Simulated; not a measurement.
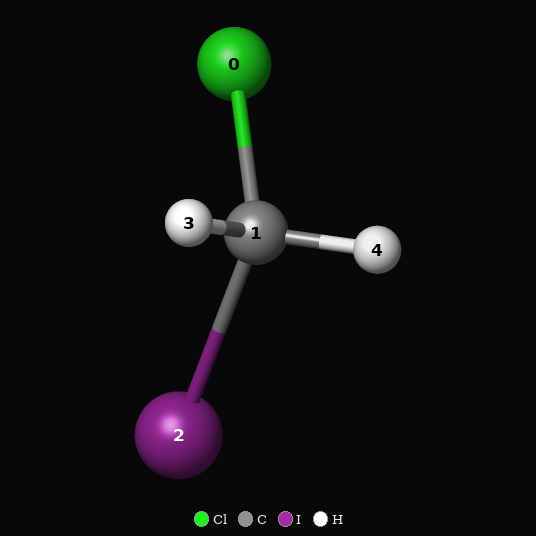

The picture shows the input geometry. Atoms are numbered from 0, in the order of the input.

Input file:

```yaml
crystal:
  periodic: [false, false, false]
  atoms:
    - {symbol: Cl, position_ang: [-1.472334, 0.178774, 0.859606]}
    - {symbol: C, position_ang: [-0.050870, 0.087521, -0.163541]}
    - {symbol: I, position_ang: [1.563925, -1.014617, 0.694941]}
    - {symbol: H, position_ang: [0.320779, 1.090432, -0.344081]}
    - {symbol: H, position_ang: [-0.311601, -0.415809, -1.088325]}
basis:
  gaussian: {orbitals: def2-SVP}
hamiltonian: {xc: {name: BLYP}, dispersion: d3bj}
md: {timestep: 1 fs, n_steps: 50, ensemble: nvt_langevin, temperature: 700, initial_velocities: maxwell_boltzmann, friction: 0.01, seed: 277}
```

Command:

```sh
dft run in.yaml --threads 4 --pin off --events-out ev --progress --plain --max-ram 10444MiB
```

Result (its end):

```
mean field -21685.58948136 eV, -796.9307144194 hartree, gradient 1.6e-5 eV, S^2 0.000000; 1 other end points of the search recorded, 0 dependent functions left out
the calculation of the forces begins
reference -21685.58976022 eV, -796.9307246674 hartree; 25, 25 occupied and 43, 43 virtual orbitals, 785 factors
md step    50: t =    50.00 fs  T =   536.5 K  F+E_penalty+E_count = -21685.85961648 eV  E_kin = 0.346756 eV  (26 SCF iters, 3 dispersion substeps)
Total energy: -21685.85989534 eV, -796.9406519499 hartree
Atom 0 at    -1.657919    -0.039513     1.021409 Å, force    -0.181517    -0.080351    -0.502547 eV/Å
Atom 1 at    -0.265035     0.252071    -0.028420 Å, force     1.454923     0.188650     0.627353 eV/Å
Atom 2 at     1.551921    -0.971423     0.617194 Å, force     0.066588     0.045298     0.154237 eV/Å
Atom 3 at     0.104912     1.299947     0.145774 Å, force    -0.367167    -0.657873    -0.526500 eV/Å
Atom 4 at    -0.217768    -0.146737    -1.065275 Å, force    -0.972827     0.504276     0.247458 eV/Å
Dipole moment:    -0.098946     0.214926    -0.208888 e Å
```

The run converged.

Cost: the run behind this (5 atoms in its input) took 26 s of wall time on 4 threads of Arm Neoverse V1. The host was shared, so the time is rough. The program was a development build.
